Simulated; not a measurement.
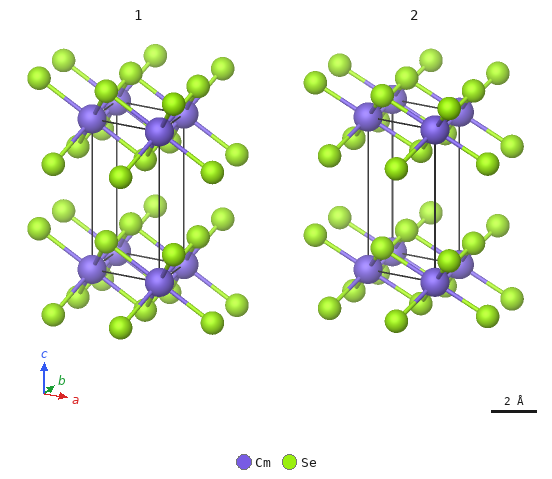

Two geometries of solid CmSe₂ (built on the CdI2 type) (coarse preliminary run), drawn at one scale. One is the start of a relaxation, the other its converged end. A ball-and-stick model of the cell of the calculation, seen slightly off an axis.

The calculation used DFT PBE, scalar-relativistic, plane waves, PAW. Set-up: plane-wave cutoff 420 eV; k-point mesh 6 × 6 × 4; occupations gaussian; smearing width 0.05 eV; collinear spin; cell relaxed at fixed volume; force threshold 0.04 eV/Å; at most 40 steps.

> Which one is relaxed?

Structure 2 is the relaxed one. The largest moves relative to the cell, 0.32 Å, are those of Se atoms. Cm stays in place. The drawn cell changes at constant volume: a = b 4.303 → 4.276 Å (−0.6 %), c 6.941 → 7.029 Å (+1.3 %). Some distances before and after: Cm–Se 3.038 → 2.864 Å. Among the angles between lasting bonds that change: Se–Cm–Se 90.2° → 96.6°, Cm–Se–Cm 90.2° → 96.6°, Se–Cm–Se 89.8° → 83.4°. The space group stays P-3m1 (No. 164). The energy falls by 134 meV per atom in 3 accepted moves (4 points after the start). Largest force component: 1.2 eV/Å at the start, 0.024 eV/Å at the end. The pressure goes from −5.55 to −0.38 GPa. At 1 point the geometry stayed and the basis and grid were re-selected for the new cell (energy shift of less than 0.05 meV per atom at most each time). The run may lie on a higher electronic state than the lowest, so the end point isn't shown to be the ground-state structure. The run took of the order of 16 core-seconds on a shared host.
